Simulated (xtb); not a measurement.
# GFN1-xTB run of C2H11GaSSi (SMILES [CH3][GaH2-][S+](C)[SiH3])

Aim: the vertical singlet–triplet gap of C2H11GaSSi at GFN1-xTB, from 2 runs. 

Program for the calculation: xtb 6.7.1.

19 further runs of the same task are left out: 19 set aside as unsound or not needed.

**1. The system as given**

C2H11GaSSi has 16 atoms, charge 0, and is taken as a singlet. SMILES: `[CH3][GaH2-][S+](C)[SiH3]`. The shape comes from GFN2-xTB, which is rough for such elements, and wasn't checked as a minimum. This is one conformer, not always the lowest.

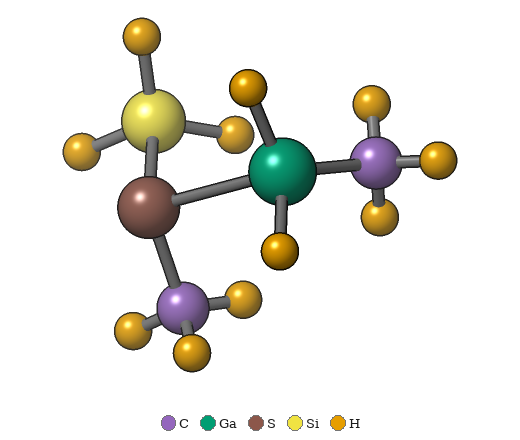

Viewed from a chosen angle; carbon purple, gallium teal, sulfur brown, silicon yellow, hydrogen amber.

**2. Energy and forces at GFN1-xTB**

Contents of mol.xyz:

```xyz
16
C2H11GaSSi
C      0.269150     1.551820    -1.461150
Ga     1.058970     1.418960     0.390810
S      0.188580    -0.670840     1.393790
C      0.844680    -1.844140     0.168130
Si    -1.925370    -0.606390     0.852220
H     -0.791920     1.829400    -1.452650
H      0.788690     2.346240    -2.008540
H      0.370270     0.648490    -2.073990
H      0.523670     2.364570     1.505210
H      2.561930     1.041710     0.553430
H      0.558220    -1.542940    -0.836440
H      0.467710    -2.836320     0.395930
H      1.927320    -1.821600     0.264770
H     -2.015600    -0.444410    -0.597160
H     -2.448330     0.496170     1.640280
H     -2.377970    -1.930720     1.265360
```

Run with:

```bash
xtb mol.xyz --grad --json --uhf 0 --gfn 1 > run.log 2> xtb.err
```

Log:

```text
* xtb version 6.7.1
[...]
          :  # basis functions                  60          :
[...]
          :  # electrons                        32          :
[...]
          :  Hamiltonian                  GFN1-xTB          :
[...]
          :  net charge                          0          :
          :  unpaired electrons                  0          :
[...]
   *** convergence criteria satisfied after 10 iterations ***
[...]
         ::                     SUMMARY                     ::
         :::::::::::::::::::::::::::::::::::::::::::::::::::::
         :: total energy             -17.078680224920 Eh    ::
         :: gradient norm              0.034560733930 Eh/a0 ::
         :: HOMO-LUMO gap              4.363877076620 eV    ::
         ::.................................................::
         :: SCC energy               -17.232404585591 Eh    ::
         :: -> electrostatic           0.014375976528 Eh    ::
         :: repulsion energy           0.160849827879 Eh    ::
         :: dispersion energy         -0.007125467208 Eh    ::
         :: halogen bond corr.         0.000000000000 Eh    ::
         :: add. restraining           0.000000000000 Eh    ::
         :: total charge               0.000000000000 e     ::
         :::::::::::::::::::::::::::::::::::::::::::::::::::::
[...]
        16        2.0000           -0.4012853             -10.9195 (HOMO)
        17                         -0.2409158              -6.5557 (LUMO)
[...]
     #   Z sym  total        # sym  WBO       # sym  WBO       # sym  WBO
 ---------------------------------------------------------------------------
     1   6 C    3.912 --     8 H    0.954     6 H    0.951     7 H    0.950
                             2 Ga   0.922
     2  31 Ga   3.205 --     1 C    0.922    10 H    0.871     9 H    0.871
                             3 S    0.372
     3  16 S    2.531 --     5 Si   1.142     4 C    0.926     2 Ga   0.372
     4   6 C    3.970 --    12 H    0.993    11 H    0.987    13 H    0.986
                             3 S    0.926
     5  14 Si   4.082 --     3 S    1.142    16 H    0.932    14 H    0.930
                            15 H    0.927
     6   1 H    1.002 --     1 C    0.951
     7   1 H    1.002 --     1 C    0.950
     8   1 H    1.001 --     1 C    0.954
     9   1 H    0.977 --     2 Ga   0.871
[...]
          | TOTAL ENERGY              -17.078680224920 Eh   |
          | GRADIENT NORM               0.034560733930 Eh/α |
          | HOMO-LUMO GAP               4.363877076620 eV   |
           -------------------------------------------------
[...]
```

Standard error:

```text
normal termination of xtb
```

Wall time 0.038 s (1 thread of AMD EPYC 9R45 (Zen 5), shared host).

**3. The triplet at the same level**

Contents of coord:

```
$coord angs
     0.2691500     1.5518200    -1.4611500  C
     1.0589700     1.4189600     0.3908100  Ga
     0.1885800    -0.6708400     1.3937900  S
     0.8446800    -1.8441400     0.1681300  C
    -1.9253700    -0.6063900     0.8522200  Si
    -0.7919200     1.8294000    -1.4526500  H
     0.7886900     2.3462400    -2.0085400  H
     0.3702700     0.6484900    -2.0739900  H
     0.5236700     2.3645700     1.5052100  H
     2.5619300     1.0417100     0.5534300  H
     0.5582200    -1.5429400    -0.8364400  H
     0.4677100    -2.8363200     0.3959300  H
     1.9273200    -1.8216000     0.2647700  H
    -2.0156000    -0.4444100    -0.5971600  H
    -2.4483300     0.4961700     1.6402800  H
    -2.3779700    -1.9307200     1.2653600  H
$end
```

Run with:

```bash
xtb coord --gfn 1 --grad -c 0 -u 2 --parallel 1 > out.txt
```

Log:

```text
* xtb version 6.7.1
[...]
          :  # basis functions                  60          :
[...]
          :  # electrons                        32          :
[...]
          :  Hamiltonian                  GFN1-xTB          :
[...]
          :  net charge                          0          :
          :  unpaired electrons                  2          :
[...]
   *** convergence criteria satisfied after 20 iterations ***
[...]
         ::                     SUMMARY                     ::
         :::::::::::::::::::::::::::::::::::::::::::::::::::::
         :: total energy             -16.879505635143 Eh    ::
         :: gradient norm              0.077830473296 Eh/a0 ::
         :: HOMO-LUMO gap              0.080405518627 eV    ::
         ::.................................................::
         :: SCC energy               -17.033229995814 Eh    ::
         :: -> electrostatic           0.005837101192 Eh    ::
         :: repulsion energy           0.160849827879 Eh    ::
         :: dispersion energy         -0.007125467208 Eh    ::
         :: halogen bond corr.         0.000000000000 Eh    ::
         :: add. restraining           0.000000000000 Eh    ::
         :: total charge               0.000000000009 e     ::
         :::::::::::::::::::::::::::::::::::::::::::::::::::::
[...]
        17        0.8257           -0.2155681              -5.8659 (HOMO)
        18        0.1743           -0.2126133              -5.7855 (LUMO)
[...]
     #   Z sym  total        # sym  WBO       # sym  WBO       # sym  WBO
 ---------------------------------------------------------------------------
     1   6 C    3.751 --     8 H    0.955     6 H    0.952     7 H    0.948
                             2 Ga   0.724
     2  31 Ga   3.135 --     9 H    0.835    10 H    0.833     1 C    0.724
                             3 S    0.470
     3  16 S    2.617 --     5 Si   1.079     4 C    0.828     2 Ga   0.470
     4   6 C    3.837 --    13 H    0.975    12 H    0.964    11 H    0.948
                             3 S    0.828
     5  14 Si   4.055 --     3 S    1.079    16 H    0.917    15 H    0.909
                            14 H    0.902
     6   1 H    0.999 --     1 C    0.952
     7   1 H    0.998 --     1 C    0.948
     8   1 H    1.001 --     1 C    0.955
     9   1 H    0.933 --     2 Ga   0.835
[...]
          | TOTAL ENERGY              -16.879505635143 Eh   |
          | GRADIENT NORM               0.077830473296 Eh/α |
          | HOMO-LUMO GAP               0.080405518627 eV   |
           -------------------------------------------------
[...]
```

Standard error:

```text
normal termination of xtb
```

It took 0.046 s on 1 thread of AMD EPYC 9R45 (Zen 5), shared host.

**4. Results**

Level: GFN1-xTB.

```
                                        quantity          value
                           singlet: total energy   -17.07868 Eh
                          singlet: dipole moment         5.54 D
                            singlet: HOMO energy      -10.92 eV
                            singlet: LUMO energy       -6.56 eV
                          singlet: HOMO–LUMO gap        4.36 eV
                      singlet: dispersion energy  -18.71 kJ/mol
               singlet: largest force on an atom     1.218 eV/Å
                           triplet: total energy   -16.87951 Eh
                          triplet: dipole moment         3.01 D
            triplet: HOMO energy (partly filled)       -5.87 eV
                            triplet: LUMO energy       -5.79 eV
                      triplet: dispersion energy  -18.71 kJ/mol
               triplet: largest force on an atom     2.602 eV/Å
vertical energy of the triplet above the singlet       5.420 eV
```

In words: The method runs without spin polarisation, so open shells lack the exchange term that lowers high spin: such gaps come out too high and can have the wrong sign. The largest force (singlet) is 1.22 eV/Å: the shape isn't a stationary point for this species at this level. At this shape the triplet lies 5.42 eV (125 kcal/mol) above the singlet. Mulliken charges (singlet) run from -0.24 on C1 to +0.32 on Si5. Mulliken charges (triplet) run from -0.14 on C1 to +0.28 on Ga2.
